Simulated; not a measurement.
**Optical response of Ca3GeS (model structure)**

What colour and refractive index does Ca3GeS (model structure) have at this level of theory? The structure is a model built here, which may or may not match a known phase. It was built so: All O replaced by S and Sn replaced by Ge in the Pm-3m structure of Ca3SnO.

Main program and level: unnamed code; DFT, PBE, plane-wave PAW, default files, scalar-relativistic, independent-particle optical response without local fields.

## 1. The structure

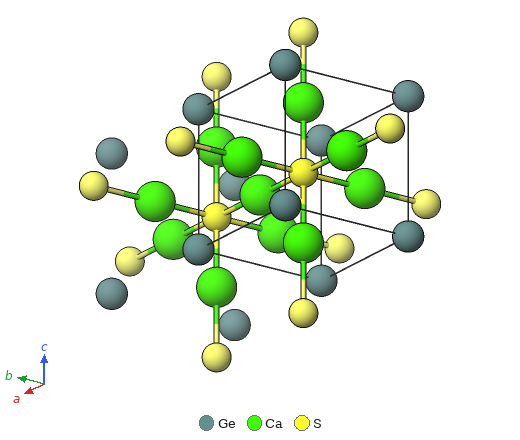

The starting structure, seen from a free direction (germanium teal, calcium green, sulfur yellow). 2×1×1 cells are drawn. Some periodic images of atoms are drawn too.

## 2. Relaxation

The structure was built or cut out here, so it is relaxed before any spectrum is computed.

This step: DFT, PBE, plane-wave PAW, default files, scalar-relativistic, relaxation.

input.yaml

```yaml
crystal:
  lattice:
    - [4.95270668, 0.0, 0.0]
    - [0.0, 4.95270668, 0.0]
    - [0.0, 0.0, 4.95270668]
  atoms:
    - { symbol: Ge, position: [0.0, 0.0, 0.0] }
    - { symbol: Ca, position: [0.5, 0.5, 0.0] }
    - { symbol: Ca, position: [0.5, 0.0, 0.5] }
    - { symbol: Ca, position: [0.0, 0.5, 0.5] }
    - { symbol: S, position: [0.5, 0.5, 0.5] }
kpoints:
  mp_grid: { grid: [5, 5, 5] }
scf:
  occupations: { method: fermi_dirac, width: 0.05 }
hamiltonian:
  xc: pbe
  pseudopotentials: { kind: paw }
output:
  forces: true
  stress: true
relax:
  f_tol: 0.02
  max_steps: 50
  cell: {}
```

Launch:

```console
$ dft run input.yaml --threads 4 --pin off --max-ram 8192MiB --backend cpu --events-out ev --progress --plain --runs-dir out
```

Numbers of over 12 decimals in the logs are rounded to 6 here.

The program printed:

```text
Engine: dft, x86_64-unknown-linux-gnu
Pseudopotentials: kind: paw
Pseudopotential: Ge, paw, valence charge 14, recommended cutoff 420 eV (normal), Ge.paw
Pseudopotential: Ca, paw, valence charge 10, recommended cutoff 420 eV (normal), Ca.paw
Pseudopotential: S, paw, valence charge 6, recommended cutoff 420 eV (normal), S.paw
Functional definition: PBE
  parameter kappa = 0.804
  parameter beta = 0.066725
  exchange = pbe_x(kappa = kappa, mu = beta*pi^2/3)
  correlation = pbe_c(beta = beta)
Crystal: 5 atoms, lattice volume = 121.486 Å³
Basis set: ecut = 420 eV, 2373 PW (Γ), exchange–correlation on 72×72×72 points (8 copies of the dense FFT grid, shifted against one another)
Bands: 30, of which v1, the nominal top of the filled ones, is band 25 counted from 1 (24 counted from 0)
Symmetry: 48 space group operations
Space group: Pm-3m (ITA 221), of the structure as read, at distance tolerance 5.0e-5 Å
k-points: 10 of 125
Non-local potential: Ge, projectors of the file, l = 0: 2, l = 1: 2, l = 2: 3, l = 3: 1
Non-local potential: Ca, projectors of the file, l = 0: 3, l = 1: 2, l = 2: 2
Non-local potential: S, projectors of the file, l = 0: 2, l = 1: 2, l = 2: 2
PAW form: soft (Blöchl's): semilocal exchange-correlation on the pseudo side does not see the compensation charge
PAW one-centre angular grid: Ge, 590 points (default); XC on 64 Gauss nodes
PAW one-centre angular grid: Ca, 110 points (default); XC on 64 Gauss nodes
PAW one-centre angular grid: S, 110 points (default); XC on 64 Gauss nodes
Initial density: superposition of atomic densities (neutral atoms: chi_scale 0, normalization atom), corrected by the library's trained network
Initial wavefunctions: pseudopotential atomic-orbital guess
Functional: x = pbe(κ = 0.804, μ = 0.219515), c = pbe(β = 0.066725)
SCF iter   1: F=—  HF=-10651.718654 eV  |F-HF|=—  |Δ(HF+E_count)|=         —  Δρ=1.89e-3  dr2=9.27e-3  ethr=1.77e-3  ⟨swp⟩=10.2  Hψ=3406  notcnv=0  defer=2
automatic band count: the SCF goes on with 35 bands, as 30 were too few: the levels above may hold too much charge
preconditioner: auto → Kerker (q_TF=auto, 2.353 Å⁻¹)  [metal: Δε(μ)=0.092 eV  Ē_g=6.296 eV  σ=0.050 eV  W_gap=0.40  n_scr=26 (ndim 8)  ℏωp=12.6 eV  f_vac=0.000  D(μ)=0.59/eV (n_scr^D=0)]
SCF iter   2: F=—  HF=-10651.716219 eV  |F-HF|=—  |Δ(HF+E_count)|=   2.43e-3  Δρ=1.24e-3  dr2=4.56e-3  ethr=1.85e-5  ⟨swp⟩=2.0  Hψ=503  notcnv=0  defer=4
SCF iter   3: F=—  HF=-10651.715164 eV  |F-HF|=—  |Δ(HF+E_count)|=   1.06e-3  Δρ=5.96e-4  dr2=4.57e-4  ethr=9.12e-6  ⟨swp⟩=2.0  Hψ=430  notcnv=0  defer=5
SCF iter   4: F=—  HF=-10651.715052 eV  |F-HF|=—  |Δ(HF+E_count)|=   1.11e-4  Δρ=2.14e-4  dr2=9.85e-5  ethr=9.14e-7  ⟨swp⟩=2.0  Hψ=532  notcnv=0  defer=5
SCF iter   5: F=—  HF=-10651.715027 eV  |F-HF|=—  |Δ(HF+E_count)|=   2.56e-5  Δρ=9.64e-5  dr2=2.83e-5  ethr=1.97e-7  ⟨swp⟩=2.0  Hψ=547  notcnv=0  defer=5
SCF iter   6: F=—  HF=-10651.715014 eV  |F-HF|=—  |Δ(HF+E_count)|=   1.26e-5  Δρ=2.52e-5  dr2=1.09e-6  ethr=5.65e-8  ⟨swp⟩=2.0  Hψ=549  notcnv=0  defer=5
SCF iter   7: F=-10651.715015 eV  HF=-10651.715015 eV  |F-HF|=1.47e-8  |Δ(HF+E_count)|=   3.80e-7  Δρ=6.49e-6  dr2=7.63e-8  ethr=2.00e-10  ⟨swp⟩=3.0  Hψ=1193  notcnv=0
SCF 1 converged in 7 iterations: F = -10651.715015 eV  dr2 = 7.63e-8
  greatest PAW one-centre occupation: 0.998 electrons in one spin orbital (limit 2), on the Ge atom at site 0 (counted from 0), in its partial waves of l = 2
relax step   1: F+E_penalty+E_count = -10651.71501453 eV  Δ(F+E_penalty+E_count) = +0.000e0 eV  max|allowed force component| = 1.488e-28 eV/Å  Δτ_max = 0.0000 Å  P = +10.018 GPa  Ω = 121.486 Å³  (7 SCF iters, dr2 threshold 1.00e-7 eV, accepted)
Crystal: 5 atoms, lattice volume = 140.098 Å³
Basis set: ecut = 420 eV, 2777 PW (Γ), exchange–correlation on 72×72×72 points (8 copies of the dense FFT grid, shifted against one another)
Bands: 35, of which v1, the nominal top of the filled ones, is band 25 counted from 1 (24 counted from 0)
Initial density: handed on by an earlier stage of this run
Initial wavefunctions: those handed on with the density
iter 1 solved again at ethr=6.11e-4 eV; its pass at ethr=3.10e-3 eV (dr2=3.06e-1 eV) is discarded
SCF iter   1: F=—  HF=-10652.400422 eV  |F-HF|=—  |Δ(HF+E_count)|=         —  Δρ=7.28e-3  dr2=3.05e-1  ethr=6.11e-4  ⟨swp⟩=1.3  Hψ=1946  notcnv=0
preconditioner: auto → Resta (q_TF=auto, 2.298 Å⁻¹)  ε∞=4.8  [insulator: Δε(μ)=0.332 eV  Ē_g=6.004 eV  σ=0.050 eV  W_gap=0.93  n_scr=26 (ndim 8)  ℏωp=11.7 eV  f_vac=0.000  D(μ)=0.08/eV (n_scr^D=0)  ε∞_Penn≈4.8]
SCF iter   2: F=—  HF=-10652.328550 eV  |F-HF|=—  |Δ(HF+E_count)|=   7.19e-2  Δρ=2.70e-3  dr2=2.89e-2  ethr=6.10e-4  ⟨swp⟩=2.5  Hψ=488  notcnv=0
SCF iter   3: F=—  HF=-10652.323488 eV  |F-HF|=—  |Δ(HF+E_count)|=   5.06e-3  Δρ=1.38e-3  dr2=3.46e-3  ethr=5.78e-5  ⟨swp⟩=2.2  Hψ=723  notcnv=0  defer=10
SCF iter   4: F=—  HF=-10652.323546 eV  |F-HF|=—  |Δ(HF+E_count)|=   5.80e-5  Δρ=7.41e-4  dr2=1.27e-3  ethr=6.93e-6  ⟨swp⟩=2.0  Hψ=504  notcnv=0  defer=10
SCF iter   5: F=—  HF=-10652.323669 eV  |F-HF|=—  |Δ(HF+E_count)|=   1.23e-4  Δρ=1.75e-4  dr2=6.86e-5  ethr=2.54e-6  ⟨swp⟩=2.0  Hψ=398  notcnv=0  defer=10
SCF iter   6: F=—  HF=-10652.323499 eV  |F-HF|=—  |Δ(HF+E_count)|=   1.70e-4  Δρ=3.63e-5  dr2=1.63e-6  ethr=1.37e-7  ⟨swp⟩=2.9  Hψ=546  notcnv=0  defer=10
SCF iter   7: F=-10652.323499 eV  HF=-10652.323499 eV  |F-HF|=4.67e-8  |Δ(HF+E_count)|=   1.23e-7  Δρ=8.06e-6  dr2=9.37e-8  ethr=1.00e-9  ⟨swp⟩=4.0  Hψ=1122  notcnv=0
SCF 2 converged in 7 iterations: F = -10652.323499 eV  dr2 = 9.37e-8
relax step   2: F+E_penalty+E_count = -10652.32349887 eV  Δ(F+E_penalty+E_count) = -6.085e-1 eV  max|allowed force component| = 4.454e-29 eV/Å  Δτ_max = 0.0000 Å  P = +1.446 GPa  Ω = 140.098 Å³  energy of the carried Pulay correction = -1.100e-3 eV  (7 SCF iters, dr2 threshold 5.00e-7 eV, accepted)
Crystal: 5 atoms, lattice volume = 143.809 Å³
Basis set: ecut = 420 eV, 2801 PW (Γ), exchange–correlation on 72×72×72 points (8 copies of the dense FFT grid, shifted against one another)
iter 1 solved again at ethr=1.75e-5 eV; its pass at ethr=3.10e-3 eV (dr2=8.73e-3 eV) is discarded
SCF iter   1: F=—  HF=-10652.345853 eV  |F-HF|=—  |Δ(HF+E_count)|=         —  Δρ=1.23e-3  dr2=8.68e-3  ethr=1.75e-5  ⟨swp⟩=2.1  Hψ=1822  notcnv=0
preconditioner: auto → Kerker (q_TF=auto, 2.288 Å⁻¹)  [metal: Δε(μ)=0.087 eV  Ē_g=5.867 eV  σ=0.050 eV  W_gap=0.41  n_scr=26 (ndim 8)  ℏωp=11.6 eV  f_vac=0.000  D(μ)=0.47/eV (n_scr^D=0)]
SCF iter   2: F=—  HF=-10652.344320 eV  |F-HF|=—  |Δ(HF+E_count)|=   1.53e-3  Δρ=6.44e-4  dr2=2.30e-3  ethr=1.74e-5  ⟨swp⟩=2.0  Hψ=376  notcnv=0
SCF iter   3: F=—  HF=-10652.343889 eV  |F-HF|=—  |Δ(HF+E_count)|=   4.31e-4  Δρ=2.60e-4  dr2=1.74e-4  ethr=4.60e-6  ⟨swp⟩=2.4  Hψ=465  notcnv=0
SCF iter   4: F=—  HF=-10652.343641 eV  |F-HF|=—  |Δ(HF+E_count)|=   2.48e-4  Δρ=1.45e-4  dr2=6.66e-5  ethr=3.48e-7  ⟨swp⟩=2.0  Hψ=571  notcnv=0
SCF iter   5: F=—  HF=-10652.343629 eV  |F-HF|=—  |Δ(HF+E_count)|=   1.24e-5  Δρ=5.10e-5  dr2=9.34e-6  ethr=1.33e-7  ⟨swp⟩=2.0  Hψ=570  notcnv=0
SCF iter   6: F=-10652.343627 eV  HF=-10652.343627 eV  |F-HF|=3.60e-8  |Δ(HF+E_count)|=   1.41e-6  Δρ=1.17e-5  dr2=4.00e-7  ethr=1.00e-9  ⟨swp⟩=3.0  Hψ=1315  notcnv=0
SCF 3 converged in 6 iterations: F = -10652.343627 eV  dr2 = 4.00e-7
relax step   3: F+E_penalty+E_count = -10652.34362745 eV  Δ(F+E_penalty+E_count) = -2.013e-2 eV  max|allowed force component| = 7.810e-30 eV/Å  Δτ_max = 0.0000 Å  P = +0.339 GPa  Ω = 143.809 Å³  energy of the carried Pulay correction = -1.301e-3 eV  (6 SCF iters, dr2 threshold 5.00e-7 eV, accepted)
[...]
relax step   4: F+E_penalty+E_count = -10652.34487774 eV  Δ(F+E_penalty+E_count) = -1.250e-3 eV  max|allowed force component| = 7.361e-29 eV/Å  Δτ_max = 0.0000 Å  P = +0.022 GPa  Ω = 144.985 Å³  energy of the carried Pulay correction = -1.364e-3 eV  (6 SCF iters, dr2 threshold 2.87e-7 eV, accepted)
[...]
relax step   5: F+E_penalty+E_count = -10652.34773561 eV  Δ(F+E_penalty+E_count) = -2.858e-3 eV  max|allowed force component| = 4.328e-29 eV/Å  Δτ_max = 0.0000 Å  P = +0.058 GPa  Ω = 144.985 Å³  stress off target by 5.81e-2 GPa  SCF on the basis re-selected at this cell (its energy is not comparable with the rows above)  (9 SCF iters)
[...]
relax step   6: F+E_penalty+E_count = -10652.34776394 eV  Δ(F+E_penalty+E_count) = -2.832e-5 eV  max|allowed force component| = 7.987e-30 eV/Å  Δτ_max = 0.0000 Å  P = +0.002 GPa  Ω = 145.202 Å³  energy of the carried Pulay correction = -1.249e-5 eV  (6 SCF iters, dr2 threshold 8.45e-9 eV, accepted)
iter 1 solved again at ethr=1.66e-6 eV; its pass at ethr=3.10e-3 eV (dr2=8.28e-4 eV) is discarded
SCF iter   1: F=—  HF=-10652.348006 eV  |F-HF|=—  |Δ(HF+E_count)|=         —  Δρ=5.30e-6  dr2=1.21e-8  ethr=1.66e-6  ⟨swp⟩=2.7  Hψ=2697  notcnv=0
eigensolver tolerance schedule: the retry pair's looser diagonalisation over-reported the residual by 68301.78 of it (diagonalisation noise at an unbounded share of the residual, at the tolerance the schedule requests for it); recorded, not acted on — ethr = c·dr2/N_el stays at c = 1.0e-1
preconditioner: auto → Kerker (q_TF=auto, 2.284 Å⁻¹)  [metal: Δε(μ)=0.021 eV  Ē_g=5.823 eV  σ=0.050 eV  W_gap=0.10  n_scr=26 (ndim 8)  ℏωp=11.5 eV  f_vac=0.000  D(μ)=0.57/eV (n_scr^D=0)]
SCF iter   2: F=—  HF=-10652.347770 eV  |F-HF|=—  |Δ(HF+E_count)|=   2.37e-4  Δρ=2.93e-6  dr2=4.75e-9  ethr=2.42e-11  ⟨swp⟩=4.0  Hψ=870  notcnv=0
SCF iter   3: F=—  HF=-10652.347770 eV  |F-HF|=—  |Δ(HF+E_count)|=  2.62e-10  Δρ=1.89e-6  dr2=1.96e-9  ethr=9.50e-12  ⟨swp⟩=2.0  Hψ=510  notcnv=0
SCF iter   4: F=—  HF=-10652.347770 eV  |F-HF|=—  |Δ(HF+E_count)|=   2.10e-9  Δρ=1.07e-6  dr2=7.54e-10  ethr=3.93e-12  ⟨swp⟩=2.0  Hψ=464  notcnv=0
SCF iter   5: F=-10652.347770 eV  HF=-10652.347770 eV  |F-HF|=1.46e-11  |Δ(HF+E_count)|=   1.10e-9  Δρ=1.59e-7  dr2=2.12e-11  ethr=1.00e-12  ⟨swp⟩=3.6  Hψ=1472  notcnv=0
SCF 7 converged in 5 iterations: F = -10652.347770 eV  dr2 = 2.12e-11
relax step   7: F+E_penalty+E_count = -10652.34776962 eV  Δ(F+E_penalty+E_count) = -5.687e-6 eV  max|allowed force component| = 1.433e-29 eV/Å  Δτ_max = 0.0000 Å  P = +0.002 GPa  Ω = 145.202 Å³  stress off target by 2.02e-3 GPa  SCF on the basis re-selected at this cell (its energy is not comparable with the rows above)  (5 SCF iters)
basis re-selected at this cell: Δ(F+E_penalty+E_count) = -5.687e-6 eV, ΔP = -0.000 GPa vs the last step (what re-selecting the basis moved, of the pressure what is left beyond the Pulay correction that the steps carried, after the strain that the cell walked since its last selection, with what the two solves' SCF thresholds leave and, on support functions, any second-order correction that the steps lacked; it is no m [...]
SCF converged after 5 iterations
Free energy (F): -10652.347770 eV
Harris-Foulkes:  -10652.347770 eV  (|F-HF|=1.46e-11)
Internal energy: -10652.343113 eV  (E = F + TS)
E sigma→0 (E₀):  -10652.345442 eV
Entropy (-TS):   -0.004656 eV (-0.931 meV/atom)
Fermi energy:    7.045303 eV
--- Per-component energies (eV) ---
  E_band       = -635.167380
  E_kinetic    = 1052.903507
  E_local      = -5078.668503  (includes V_loc(G=0)·N_el)
  E_nonlocal   = 635.682643
  E_hartree    = 1965.030428
  E_xc         = -584.587260
  E_vxc        = -665.815494  (∫ρ·V_xc dr)
  E_paw        = -5194.130356  (= ΣΔE_a)
  E_vpaw       = -509.330767  (= ΣTr[D̂ρ^β])
  E_aug_tail   = 0.000269  (compensation charges beyond the density's cutoff)
  E_ewald      = -3448.573841
  E_smearing   = -0.004656  (= −TS)
  E_closure    = 0.000000  (closes the sum)
  Σ components = -10652.347770   (vs F -10652.347770, Δ=0.00e0)
--- Forces (eV/Å), atoms counted from 1 ---
  atom   1  Ge     0.00000000    -0.00000000    -0.00000000
  atom   2  Ca    -0.00000000    -0.00000000     0.00000000
  atom   3  Ca    -0.00000000    -0.00000000    -0.00000000
  atom   4  Ca     0.00000000     0.00000000    -0.00000000
  atom   5  S      0.00000000     0.00000000    -0.00000000
  max |Σ_I F_I| component: 2.30e-29 eV/Å
--- Stress (GPa, compression-positive) ---
        0.002018      -0.000000      -0.000000
       -0.000000       0.002018       0.000000
       -0.000000       0.000000       0.002018
  P = ⅓ Tr σ = 0.0020 GPa (0.020 kbar)
--- Relaxed structure (5 steps of the walk, 5 accepted, 2 SCFs on fresh bases) ---
  F+E_penalty+E_count = -10652.34776962 eV   max|allowed force component| = 1.433e-29 eV/Å   (the final SCF, on the basis selected at the relaxed cell)
  cell:  # Å, volume = 145.2021 Å³
    - [5.256028, 0, 0]
    - [0, 5.256028, 0]
    - [0, 0, 5.256028]
  atoms:
    - { symbol: Ge, position: [0, 0, 0] }
    - { symbol: Ca, position: [0.5, 0.5, 0] }
    - { symbol: Ca, position: [0.5, 0, 0.5] }
    - { symbol: Ca, position: [0, 0.5, 0.5] }
    - { symbol: S, position: [0.5, 0.5, 0.5] }
```

The job ended after 6.8 s (4 threads of Intel Xeon Platinum 8488C (Sapphire Rapids), shared host; peak memory 0.54 GiB; 18 s of CPU time).

Step by step:

```tsv
step	energy less that of the first step (eV)	largest force component (eV/Å)	pressure (GPa)	volume (Å³)
1	0.0000	0.0000	10.02	121.49
2	-0.6085	0.0000	1.45	140.10
3	-0.6286	0.0000	0.34	143.81
4	-0.6299	0.0000	0.02	144.98
5*	-0.6327	0.0000	0.06	144.98
6	-0.6327	0.0000	0.00	145.20
7*	-0.6328	0.0000	0.00	145.20
```

Relaxation steps marked * repeat the geometry before them on a plane-wave basis chosen anew for their cell, so energy and pressure can jump there.

Forces are held to the 48 operations that the run works with; a distortion that breaks them can't arise in this run.

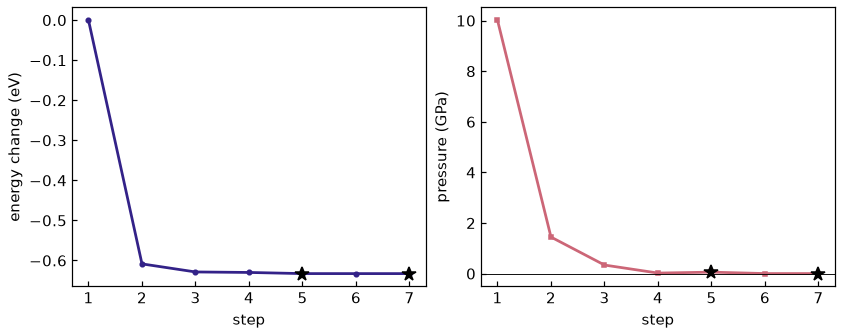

Energy and pressure along the relaxation. Stars mark steps on a basis chosen anew.

```tsv
conventional cell, symmetrised	before	after	change
a (Å)	4.953	5.256	+6.1 %
b (Å)	4.953	5.256	+6.1 %
c (Å)	4.953	5.256	+6.1 %
volume (Å³/atom)	24.30	29.04	+19.5 %
```

Final coordinates:

```xyz
5
Lattice="5.2560 0.0000 0.0000 0.0000 5.2560 0.0000 0.0000 0.0000 5.2560" Properties=species:S:1:pos:R:3 pbc="T T T"
Ge    0.0000    0.0000    0.0000
Ca    2.6280    2.6280    0.0000
Ca    2.6280    0.0000    2.6280
Ca    0.0000    2.6280    2.6280
S     2.6280    2.6280    2.6280
```

The relaxation ends with a pressure of 0.00 GPa.

[end of part 1 of 2]

[Logs are printed without paths, hosts, clocks, repeated set-up lines and the standing remarks that a program may print on its own settings, such as how far it seeks lower states.]

[Hosts, paths, dates, database ids (printed as entryN), source tags and the programs' standing remarks are cut or masked in the printed files.]
